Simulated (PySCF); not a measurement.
# C₂H₈AlAsS: core binding energies at several levels of theory, part 2 of 4

PySCF 2.14.0. Atoms count from 0. The steps go on from the part before.

## 5. Core holes by ΔSCF: PBE0, X2C

What the job is given:

```
{"job": {"kind": "xps", "xc": "PBE0"}, "charge": 0, "multiplicity": 1}
C     -2.805446    -0.029893     0.157610
S     -2.218310    -0.291550    -1.554433
Al    -0.059719    -0.483439    -1.305958
As     0.844254    -0.438308     0.949620
C      2.717733     0.028829     0.484878
H     -2.343129    -0.734049     0.863289
H     -3.890676    -0.197323     0.157072
H     -2.607822     0.999355     0.486688
H      0.785010    -0.731924    -2.627858
H      0.333949     0.990209     1.142169
H      3.251240     0.283663     1.411083
H      3.193658    -0.859949     0.047197
H      2.805046     0.863776    -0.221747
```

Level: delta-SCF UKS PBE0, pcX-2 on the ionised atom, pcseg-1 elsewhere, spin-free X2C.

The log of the run:

```text
ground state, core basis on atom 0 (C), 162 functions
  cycle   1  E = -2977.55437187  |g| = 3.19e-01
  cycle   2  E = -2977.54661457  |g| = 3.61e-01
  cycle   3  E = -2977.58924256  |g| = 4.17e-02
  cycle   4  E = -2977.58980420  |g| = 1.32e-02
  cycle   5  E = -2977.58986073  |g| = 3.41e-03
  cycle   6  E = -2977.58986255  |g| = 8.39e-04
  cycle   7  E = -2977.58986213  |g| = 2.69e-04
  E(ground) = -2977.59121198 Eh
hole in C 1s of atom 0
  cycle   1  E = -2966.33524458  |g| = 1.51e+00
  cycle   2  E = -2965.13654433  |g| = 1.98e+00
  cycle   3  E = -2966.75623552  |g| = 4.57e-01
  cycle   4  E = -2966.87102665  |g| = 2.18e-01
  cycle   5  E = -2966.90237387  |g| = 5.48e-02
  cycle   6  E = -2966.90391396  |g| = 1.44e-02
  cycle   7  E = -2966.90405650  |g| = 5.53e-03
  cycle   8  E = -2966.90408036  |g| = 1.88e-03
  cycle   9  E = -2966.90408453  |g| = 8.74e-04
  cycle  10  E = -2966.90408493  |g| = 4.04e-04
  E(ion) = -2966.90545360 Eh   <S^2> = 0.7667   hole on atom = 1.000   binding energy = 290.774 eV
ground state, core basis on atom 1 (S), 173 functions
  cycle   1  E = -2977.72537415  |g| = 2.77e-01
  cycle   2  E = -2977.72545699  |g| = 2.91e-02
  cycle   3  E = -2977.72544950  |g| = 2.13e-02
  cycle   4  E = -2977.72552979  |g| = 5.03e-03
  cycle   5  E = -2977.72554079  |g| = 7.09e-04
  cycle   6  E = -2977.72553919  |g| = 7.24e-05
  E(ground) = -2977.72707889 Eh
hole in S 1s of atom 1
  cycle   1  E = -2885.60445407  |g| = 5.13e+00
  cycle   2  E = -2884.65271004  |g| = 2.39e+00
  cycle   3  E = -2877.18996661  |g| = 2.83e+00
  cycle   4  E = -2886.80341990  |g| = 2.03e-01
  cycle   5  E = -2886.79957059  |g| = 2.20e-01
  cycle   6  E = -2886.82617119  |g| = 2.55e-02
  cycle   7  E = -2886.82659580  |g| = 7.90e-03
  cycle   8  E = -2886.82663459  |g| = 3.61e-03
  cycle   9  E = -2886.82664265  |g| = 1.31e-03
  cycle  10  E = -2886.82664427  |g| = 3.07e-04
  E(ion) = -2886.82810822 Eh   <S^2> = 0.7516   hole on atom = 1.000   binding energy = 2473.487 eV
hole in S 2p of atom 1
  cycle   1  E = -2971.08872151  |g| = 1.51e+00
  cycle   2  E = -2970.09963952  |g| = 1.58e+00
  cycle   3  E = -2971.29660079  |g| = 5.62e-01
  cycle   4  E = -2971.52889284  |g| = 8.85e-02
  cycle   5  E = -2971.53151668  |g| = 6.91e-02
  cycle   6  E = -2971.53390133  |g| = 1.55e-02
  cycle   7  E = -2971.53402602  |g| = 4.91e-03
  cycle   8  E = -2971.53404688  |g| = 1.18e-03
  cycle   9  E = -2971.53404695  |g| = 5.61e-04
  cycle  10  E = -2971.53404805  |g| = 1.95e-04
  E(ion) = -2971.53549356 Eh   <S^2> = 0.7536   hole on atom = 1.001   binding energy = 168.482 eV
  2p3/2 = 167.983 eV   2p1/2 = 169.204 eV
ground state, core basis on atom 2 (Al), 173 functions
  cycle   1  E = -2977.63043906  |g| = 1.77e-01
  cycle   2  E = -2977.63046486  |g| = 2.14e-02
  cycle   3  E = -2977.63043912  |g| = 1.95e-02
  cycle   4  E = -2977.63054115  |g| = 3.08e-03
  cycle   5  E = -2977.63054220  |g| = 1.79e-04
  E(ground) = -2977.63260473 Eh
hole in Al 1s of atom 2
  cycle   1  E = -2919.08443122  |g| = 4.02e+00
  cycle   2  E = -2918.91279637  |g| = 2.08e+00
  cycle   3  E = -2919.53298707  |g| = 8.48e-01
  cycle   4  E = -2920.02688664  |g| = 3.69e-01
  cycle   5  E = -2920.12483024  |g| = 7.27e-02
  cycle   6  E = -2920.12675997  |g| = 5.14e-02
  cycle   7  E = -2920.12884765  |g| = 6.47e-03
  cycle   8  E = -2920.12887030  |g| = 2.41e-03
  cycle   9  E = -2920.12887403  |g| = 7.68e-04
  cycle  10  E = -2920.12887520  |g| = 3.24e-04
  E(ion) = -2920.13090238 Eh   <S^2> = 0.7530   hole on atom = 1.000   binding energy = 1564.701 eV
hole in Al 2p of atom 2
  cycle   1  E = -2974.38416298  |g| = 1.08e+00
  cycle   2  E = -2974.06688503  |g| = 1.10e+00
  cycle   3  E = -2974.57562495  |g| = 3.58e-01
  cycle   4  E = -2974.67784725  |g| = 8.76e-02
  cycle   5  E = -2974.68210484  |g| = 3.74e-02
  cycle   6  E = -2974.68322095  |g| = 9.05e-03
  cycle   7  E = -2974.68328951  |g| = 2.23e-03
  cycle   8  E = -2974.68329896  |g| = 1.16e-03
  cycle   9  E = -2974.68330159  |g| = 6.62e-04
  cycle  10  E = -2974.68330613  |g| = 4.08e-04
  E(ion) = -2974.68530645 Eh   <S^2> = 0.7622   hole on atom = 1.003   binding energy = 80.200 eV
  2p3/2 = 79.943 eV   2p1/2 = 80.383 eV
ground state, core basis on atom 4 (C), 162 functions
  cycle   1  E = -2977.58984809  |g| = 5.80e-02
  cycle   2  E = -2977.58983807  |g| = 1.57e-02
  cycle   3  E = -2977.58982804  |g| = 1.66e-02
  cycle   4  E = -2977.58990990  |g| = 1.25e-03
  cycle   5  E = -2977.58991277  |g| = 2.36e-04
  E(ground) = -2977.59132519 Eh
hole in C 1s of atom 4
  cycle   1  E = -2966.35452282  |g| = 1.51e+00
  cycle   2  E = -2965.79545551  |g| = 1.71e+00
  cycle   3  E = -2966.88792170  |g| = 2.88e-01
  cycle   4  E = -2966.92277908  |g| = 1.04e-01
  cycle   5  E = -2966.92967117  |g| = 3.55e-02
  cycle   6  E = -2966.93052829  |g| = 6.70e-03
  cycle   7  E = -2966.93056550  |g| = 2.25e-03
  cycle   8  E = -2966.93057295  |g| = 9.50e-04
  cycle   9  E = -2966.93057354  |g| = 4.42e-04
  E(ion) = -2966.93191819 Eh   <S^2> = 0.7659   hole on atom = 1.000   binding energy = 290.057 eV
```

It took 73 s on 1 thread of Arm Neoverse V1, shared host; peak memory 0.8 GiB.

The holes in one table. −ε is the ground-state orbital energy:

```csv
hole,stands for,environment,ΔSCF (eV; 2p as the shell's mean),−ε (eV),⟨S²⟩
C1s on C0,C0,methyl carbon bonded to S,290.77,279.3,0.767
S1s on S1,S1,"sulfur bonded to C, Al",2473.49,2429.4,0.752
S2p on S1,S1,"sulfur bonded to C, Al",168.39,161.1,0.754
Al1s on Al2,Al2,"aluminium bonded to As, S, H",1564.70,1531.2,0.753
Al2p on Al2,Al2,"aluminium bonded to As, S, H",80.09,74.0,0.762
C1s on C4,C4,methyl carbon bonded to As,290.06,278.8,0.766
```

With the spin-orbit splitting: S1 2p3/2 167.98, 2p1/2 169.20 eV; Al2 2p3/2 79.94, 2p1/2 80.38 eV. The table gives each 2p level as the mean over the whole 2p shell (two parts 2p3/2, one part 2p1/2), which differs a little from the single hole in the log.

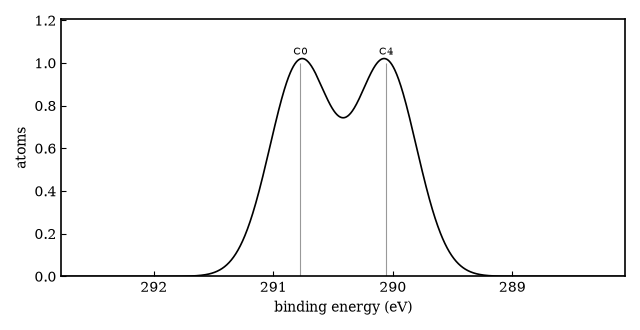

The C1s photoelectron lines, weighted by the number of atoms. Lines are broadened to a width of 0.60 eV (Gaussian).

## 6. Core holes by ΔSCF: PBE, X2C

Same as in step 5 but for these lines:

```diff
@@ -1,2 +1,2 @@
-{"job": {"kind": "xps", "xc": "PBE0"}, "charge": 0, "multiplicity": 1}
+{"job": {"kind": "xps", "xc": "PBE"}, "charge": 0, "multiplicity": 1}
 C     -2.805446    -0.029893     0.157610
```

Level: delta-SCF UKS PBE, pcX-2 on the ionised atom, pcseg-1 elsewhere, spin-free X2C.

The log of the run:

```text
ground state, core basis on atom 0 (C), 162 functions
  cycle   1  E = -2977.39492387  |g| = 4.68e-01
  cycle   2  E = -2977.26006325  |g| = 7.95e-01
  cycle   3  E = -2977.46233466  |g| = 1.06e-01
  cycle   4  E = -2977.46672175  |g| = 3.34e-02
  cycle   5  E = -2977.46704613  |g| = 1.38e-02
  cycle   6  E = -2977.46711522  |g| = 3.35e-03
  cycle   7  E = -2977.46712000  |g| = 7.25e-04
  cycle   8  E = -2977.46711747  |g| = 2.33e-04
  E(ground) = -2977.46896208 Eh
hole in C 1s of atom 0
  cycle   1  E = -2966.22584184  |g| = 1.52e+00
  cycle   2  E = -2963.31192781  |g| = 2.59e+00
  cycle   3  E = -2966.09582303  |g| = 9.15e-01
  cycle   4  E = -2966.45415494  |g| = 6.31e-01
  cycle   5  E = -2966.78147708  |g| = 1.29e-01
  cycle   6  E = -2966.78750801  |g| = 1.07e-01
  cycle   7  E = -2966.79597906  |g| = 2.17e-02
  cycle   8  E = -2966.79630521  |g| = 7.80e-03
  cycle   9  E = -2966.79634893  |g| = 2.90e-03
  cycle  10  E = -2966.79635333  |g| = 1.07e-03
  cycle  11  E = -2966.79635479  |g| = 2.26e-04
  E(ion) = -2966.79823453 Eh   <S^2> = 0.7636   hole on atom = 1.000   binding energy = 290.365 eV
ground state, core basis on atom 1 (S), 173 functions
  cycle   1  E = -2977.60347159  |g| = 3.54e-01
  cycle   2  E = -2977.60352609  |g| = 4.43e-02
  cycle   3  E = -2977.60334276  |g| = 4.09e-02
  cycle   4  E = -2977.60366157  |g| = 1.32e-02
  cycle   5  E = -2977.60371952  |g| = 2.82e-03
  cycle   6  E = -2977.60372032  |g| = 3.13e-04
  E(ground) = -2977.60580267 Eh
hole in S 1s of atom 1
  cycle   1  E = -2885.52216486  |g| = 5.17e+00
  cycle   2  E = -2883.71919200  |g| = 2.84e+00
  cycle   3  E = -2871.34421438  |g| = 3.48e+00
  cycle   4  E = -2886.70900595  |g| = 3.03e-01
  cycle   5  E = -2886.71897807  |g| = 2.42e-01
  cycle   6  E = -2886.74975851  |g| = 7.95e-02
  cycle   7  E = -2886.75326007  |g| = 2.55e-02
  cycle   8  E = -2886.75366914  |g| = 6.44e-03
  cycle   9  E = -2886.75369661  |g| = 2.25e-03
  cycle  10  E = -2886.75370226  |g| = 6.24e-04
  cycle  11  E = -2886.75370281  |g| = 1.72e-04
  E(ion) = -2886.75569796 Eh   <S^2> = 0.7512   hole on atom = 1.000   binding energy = 2472.157 eV
hole in S 2p of atom 1
  cycle   1  E = -2970.97631958  |g| = 1.53e+00
  cycle   2  E = -2969.01111711  |g| = 1.95e+00
  cycle   3  E = -2970.73197413  |g| = 9.62e-01
  cycle   4  E = -2971.40705347  |g| = 1.39e-01
  cycle   5  E = -2971.40167438  |g| = 1.75e-01
  cycle   6  E = -2971.42409401  |g| = 3.36e-02
  cycle   7  E = -2971.42485907  |g| = 1.09e-02
  cycle   8  E = -2971.42494733  |g| = 2.04e-03
  cycle   9  E = -2971.42494998  |g| = 6.23e-04
  cycle  10  E = -2971.42495196  |g| = 2.46e-04
  E(ion) = -2971.42692425 Eh   <S^2> = 0.7519   hole on atom = 1.001   binding energy = 168.136 eV
  2p3/2 = 167.610 eV   2p1/2 = 168.844 eV
ground state, core basis on atom 2 (Al), 173 functions
  cycle   1  E = -2977.50770984  |g| = 2.26e-01
  cycle   2  E = -2977.50768773  |g| = 3.42e-02
  cycle   3  E = -2977.50747259  |g| = 3.76e-02
  cycle   4  E = -2977.50780119  |g| = 1.11e-02
  cycle   5  E = -2977.50784607  |g| = 5.32e-04
  cycle   6  E = -2977.50784574  |g| = 3.25e-04
  E(ground) = -2977.51062690 Eh
hole in Al 1s of atom 2
  cycle   1  E = -2918.99232727  |g| = 4.05e+00
  cycle   2  E = -2917.87479767  |g| = 2.59e+00
  cycle   3  E = -2918.73656438  |g| = 1.19e+00
  cycle   4  E = -2919.70444385  |g| = 6.76e-01
  cycle   5  E = -2920.01758925  |g| = 1.89e-01
  cycle   6  E = -2919.99991785  |g| = 2.33e-01
  cycle   7  E = -2920.04590409  |g| = 4.17e-02
  cycle   8  E = -2920.04682923  |g| = 1.70e-02
  cycle   9  E = -2920.04700819  |g| = 4.46e-03
  cycle  10  E = -2920.04701975  |g| = 1.18e-03
  cycle  11  E = -2920.04701968  |g| = 1.89e-04
  E(ion) = -2920.04976366 Eh   <S^2> = 0.7525   hole on atom = 1.000   binding energy = 1563.590 eV
hole in Al 2p of atom 2
  cycle   1  E = -2974.27003560  |g| = 1.09e+00
  cycle   2  E = -2973.29653363  |g| = 1.51e+00
  cycle   3  E = -2974.32026775  |g| = 5.27e-01
  cycle   4  E = -2974.54176767  |g| = 2.09e-01
  cycle   5  E = -2974.55878060  |g| = 1.26e-01
  cycle   6  E = -2974.57202857  |g| = 4.43e-02
  cycle   7  E = -2974.57355457  |g| = 1.07e-02
  cycle   8  E = -2974.57362352  |g| = 4.45e-03
  cycle   9  E = -2974.57363540  |g| = 1.32e-03
  cycle  10  E = -2974.57363597  |g| = 3.00e-04
  E(ion) = -2974.57634723 Eh   <S^2> = 0.7583   hole on atom = 1.003   binding energy = 79.846 eV
  2p3/2 = 79.567 eV   2p1/2 = 80.021 eV
ground state, core basis on atom 4 (C), 162 functions
  cycle   1  E = -2977.46694095  |g| = 7.31e-02
  cycle   2  E = -2977.46670037  |g| = 3.33e-02
  cycle   3  E = -2977.46648084  |g| = 4.15e-02
  cycle   4  E = -2977.46707650  |g| = 4.01e-03
  cycle   5  E = -2977.46708330  |g| = 8.05e-04
  cycle   6  E = -2977.46708461  |g| = 2.22e-04
  E(ground) = -2977.46903776 Eh
hole in C 1s of atom 4
  cycle   1  E = -2966.24527795  |g| = 1.52e+00
  cycle   2  E = -2960.29553793  |g| = 3.03e+00
  cycle   3  E = -2966.28559779  |g| = 7.60e-01
  cycle   4  E = -2965.97462499  |g| = 9.48e-01
  cycle   5  E = -2966.78033991  |g| = 2.18e-01
  cycle   6  E = -2966.80512589  |g| = 1.52e-01
  cycle   7  E = -2966.82145520  |g| = 3.42e-02
  cycle   8  E = -2966.82222724  |g| = 1.03e-02
  cycle   9  E = -2966.82230347  |g| = 1.88e-03
  cycle  10  E = -2966.82230637  |g| = 5.25e-04
  cycle  11  E = -2966.82230723  |g| = 2.17e-04
  E(ion) = -2966.82416737 Eh   <S^2> = 0.7627   hole on atom = 1.000   binding energy = 289.662 eV
```

Run time: 29 s. Hardware: 1 thread of Arm Neoverse V1, shared host; peak memory 0.59 GiB.

Binding energies by hole, beside the orbital energy of the ground state; the difference holds orbital relaxation and, for a density functional, its self-interaction error:

```csv
hole,stands for,environment,ΔSCF (eV; 2p as the shell's mean),−ε (eV),⟨S²⟩
C1s on C0,C0,methyl carbon bonded to S,290.37,270.0,0.764
S1s on S1,S1,"sulfur bonded to C, Al",2472.16,2402.6,0.751
S2p on S1,S1,"sulfur bonded to C, Al",168.02,154.5,0.752
Al1s on Al2,Al2,"aluminium bonded to As, S, H",1563.59,1509.8,0.752
Al2p on Al2,Al2,"aluminium bonded to As, S, H",79.72,69.0,0.758
C1s on C4,C4,methyl carbon bonded to As,289.66,269.5,0.763
```

With the spin-orbit splitting: S1 2p3/2 167.61, 2p1/2 168.84 eV; Al2 2p3/2 79.57, 2p1/2 80.02 eV. The table gives each 2p level as the mean over the whole 2p shell (two parts 2p3/2, one part 2p1/2), which differs a little from the single hole in the log.

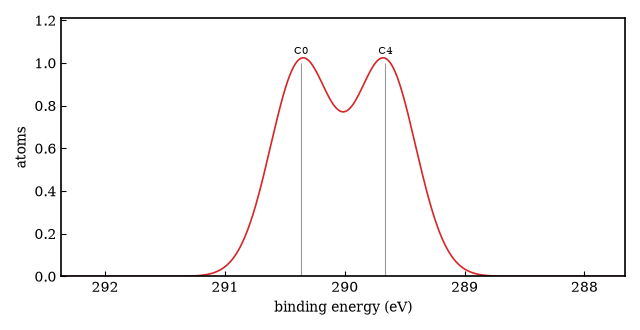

The C1s photoelectron lines, weighted by the number of atoms. Lines are broadened to a width of 0.60 eV (Gaussian).

## 7. Core-electron binding energies: HF, X2C

Same as in step 6 but for these lines:

```diff
@@ -1,2 +1,2 @@
-{"job": {"kind": "xps", "xc": "PBE"}, "charge": 0, "multiplicity": 1}
+{"job": {"kind": "xps", "xc": "HF"}, "charge": 0, "multiplicity": 1}
 C     -2.805446    -0.029893     0.157610
```

Level: delta-SCF UKS HF, pcX-2 on the ionised atom, pcseg-1 elsewhere, spin-free X2C.

The log of the run:

```text
ground state, core basis on atom 0 (C), 162 functions
  cycle   1  E = -2974.60921383  |g| = 3.86e-01
  cycle   2  E = -2974.66699941  |g| = 1.62e-01
  cycle   3  E = -2974.67510240  |g| = 4.43e-02
  cycle   4  E = -2974.67618952  |g| = 8.28e-03
  cycle   5  E = -2974.67623345  |g| = 2.88e-03
  cycle   6  E = -2974.67624005  |g| = 8.44e-04
  cycle   7  E = -2974.67624070  |g| = 1.91e-04
  E(ground) = -2974.67624070 Eh
hole in C 1s of atom 0
  cycle   1  E = -2963.40765665  |g| = 1.49e+00
  cycle   2  E = -2963.73034877  |g| = 8.38e-01
  cycle   3  E = -2963.96945413  |g| = 1.18e-01
  cycle   4  E = -2963.97619652  |g| = 2.49e-02
  cycle   5  E = -2963.97704087  |g| = 1.57e-02
  cycle   6  E = -2963.97765288  |g| = 8.16e-03
  cycle   7  E = -2963.97786083  |g| = 3.56e-03
  cycle   8  E = -2963.97789899  |g| = 1.52e-03
  cycle   9  E = -2963.97790573  |g| = 7.61e-04
  cycle  10  E = -2963.97790761  |g| = 4.17e-04
  E(ion) = -2963.97790761 Eh   <S^2> = 0.8026   hole on atom = 1.000   binding energy = 291.116 eV
ground state, core basis on atom 1 (S), 173 functions
  cycle   1  E = -2974.81214992  |g| = 9.84e-02
  cycle   2  E = -2974.81233800  |g| = 8.98e-03
  cycle   3  E = -2974.81234862  |g| = 2.72e-03
  cycle   4  E = -2974.81235053  |g| = 8.42e-04
  cycle   5  E = -2974.81235090  |g| = 2.70e-04
  E(ground) = -2974.81235090 Eh
hole in S 1s of atom 1
  cycle   1  E = -2882.58916884  |g| = 5.05e+00
  cycle   2  E = -2883.63201577  |g| = 1.15e+00
  cycle   3  E = -2883.77876245  |g| = 1.32e-01
  cycle   4  E = -2883.78384680  |g| = 2.55e-02
  cycle   5  E = -2883.78414089  |g| = 5.49e-03
  cycle   6  E = -2883.78417269  |g| = 2.53e-03
  cycle   7  E = -2883.78418226  |g| = 1.22e-03
  cycle   8  E = -2883.78418615  |g| = 5.58e-04
  cycle   9  E = -2883.78418708  |g| = 2.42e-04
  E(ion) = -2883.78418708 Eh   <S^2> = 0.7540   hole on atom = 1.000   binding energy = 2477.003 eV
hole in S 2p of atom 1
  cycle   1  E = -2968.19454448  |g| = 1.49e+00
  cycle   2  E = -2968.56611053  |g| = 5.56e-01
  cycle   3  E = -2968.63041630  |g| = 3.34e-02
  cycle   4  E = -2968.63132517  |g| = 1.49e-02
  cycle   5  E = -2968.63154415  |g| = 7.52e-03
  cycle   6  E = -2968.63165323  |g| = 4.21e-03
  cycle   7  E = -2968.63169966  |g| = 1.98e-03
  cycle   8  E = -2968.63171236  |g| = 6.69e-04
  cycle   9  E = -2968.63171356  |g| = 2.34e-04
  E(ion) = -2968.63171356 Eh   <S^2> = 0.7659   hole on atom = 1.001   binding energy = 168.184 eV
  2p3/2 = 167.774 eV   2p1/2 = 168.958 eV
ground state, core basis on atom 2 (Al), 173 functions
  cycle   1  E = -2974.71952234  |g| = 6.28e-02
  cycle   2  E = -2974.71969439  |g| = 6.16e-03
  cycle   3  E = -2974.71970455  |g| = 1.86e-03
  cycle   4  E = -2974.71970608  |g| = 6.25e-04
  cycle   5  E = -2974.71970636  |g| = 1.74e-04
  E(ground) = -2974.71970636 Eh
hole in Al 1s of atom 2
  cycle   1  E = -2916.10447815  |g| = 3.96e+00
  cycle   2  E = -2916.97733993  |g| = 1.02e+00
  cycle   3  E = -2917.10938978  |g| = 1.33e-01
  cycle   4  E = -2917.11835877  |g| = 4.33e-02
  cycle   5  E = -2917.11973843  |g| = 7.46e-03
  cycle   6  E = -2917.11984759  |g| = 3.04e-03
  cycle   7  E = -2917.11987312  |g| = 1.68e-03
  cycle   8  E = -2917.11988428  |g| = 9.19e-04
  cycle   9  E = -2917.11988892  |g| = 6.05e-04
  cycle  10  E = -2917.11989179  |g| = 3.40e-04
  E(ion) = -2917.11989179 Eh   <S^2> = 0.7564   hole on atom = 1.000   binding energy = 1567.371 eV
hole in Al 2p of atom 2
  cycle   1  E = -2971.49717373  |g| = 1.07e+00
  cycle   2  E = -2971.73728675  |g| = 3.95e-01
  cycle   3  E = -2971.78403440  |g| = 5.50e-02
  cycle   4  E = -2971.78617231  |g| = 1.90e-02
  cycle   5  E = -2971.78656096  |g| = 5.96e-03
  cycle   6  E = -2971.78667295  |g| = 3.59e-03
  cycle   7  E = -2971.78672576  |g| = 2.51e-03
  cycle   8  E = -2971.78677013  |g| = 1.56e-03
  cycle   9  E = -2971.78679333  |g| = 6.66e-04
  cycle  10  E = -2971.78679689  |g| = 2.44e-04
  E(ion) = -2971.78679689 Eh   <S^2> = 0.7725   hole on atom = 1.003   binding energy = 79.809 eV
  2p3/2 = 79.642 eV   2p1/2 = 80.042 eV
ground state, core basis on atom 4 (C), 162 functions
  cycle   1  E = -2974.67637964  |g| = 2.75e-02
  cycle   2  E = -2974.67649348  |g| = 4.36e-03
  cycle   3  E = -2974.67650104  |g| = 1.78e-03
  cycle   4  E = -2974.67650217  |g| = 4.63e-04
  E(ground) = -2974.67650217 Eh
hole in C 1s of atom 4
  cycle   1  E = -2963.42782081  |g| = 1.49e+00
  cycle   2  E = -2963.75803391  |g| = 8.39e-01
  cycle   3  E = -2963.99845707  |g| = 1.10e-01
  cycle   4  E = -2964.00429755  |g| = 2.33e-02
  cycle   5  E = -2964.00509972  |g| = 1.44e-02
  cycle   6  E = -2964.00560198  |g| = 7.17e-03
  cycle   7  E = -2964.00574942  |g| = 3.06e-03
  cycle   8  E = -2964.00577693  |g| = 1.20e-03
  cycle   9  E = -2964.00578163  |g| = 6.03e-04
  cycle  10  E = -2964.00578315  |g| = 3.69e-04
  E(ion) = -2964.00578315 Eh   <S^2> = 0.7984   hole on atom = 1.000   binding energy = 290.365 eV
```

It took 51 s on 1 thread of Arm Neoverse V1, shared host; peak memory 0.71 GiB.

The holes in one table. −ε is the ground-state orbital energy:

```csv
hole,stands for,environment,ΔSCF (eV; 2p as the shell's mean),−ε (eV),⟨S²⟩
C1s on C0,C0,methyl carbon bonded to S,291.12,306.6,0.803
S1s on S1,S1,"sulfur bonded to C, Al",2477.00,2509.5,0.754
S2p on S1,S1,"sulfur bonded to C, Al",168.17,180.1,0.766
Al1s on Al2,Al2,"aluminium bonded to As, S, H",1567.37,1595.0,0.756
Al2p on Al2,Al2,"aluminium bonded to As, S, H",79.78,87.7,0.773
C1s on C4,C4,methyl carbon bonded to As,290.37,306.1,0.798
```

With the spin-orbit splitting: S1 2p3/2 167.77, 2p1/2 168.96 eV; Al2 2p3/2 79.64, 2p1/2 80.04 eV. The table gives each 2p level as the mean over the whole 2p shell (two parts 2p3/2, one part 2p1/2), which differs a little from the single hole in the log.

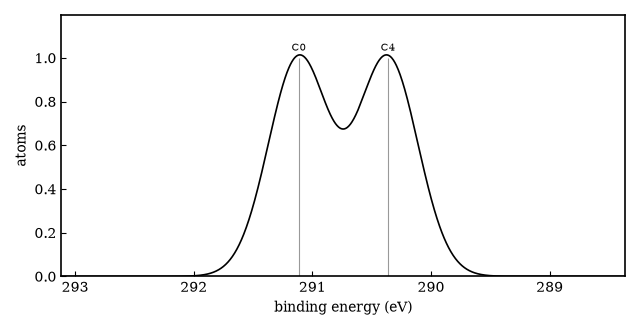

The C1s photoelectron lines, weighted by the number of atoms. Lines are broadened to a width of 0.60 eV (Gaussian).

(Part 2 of 4 ends here.)
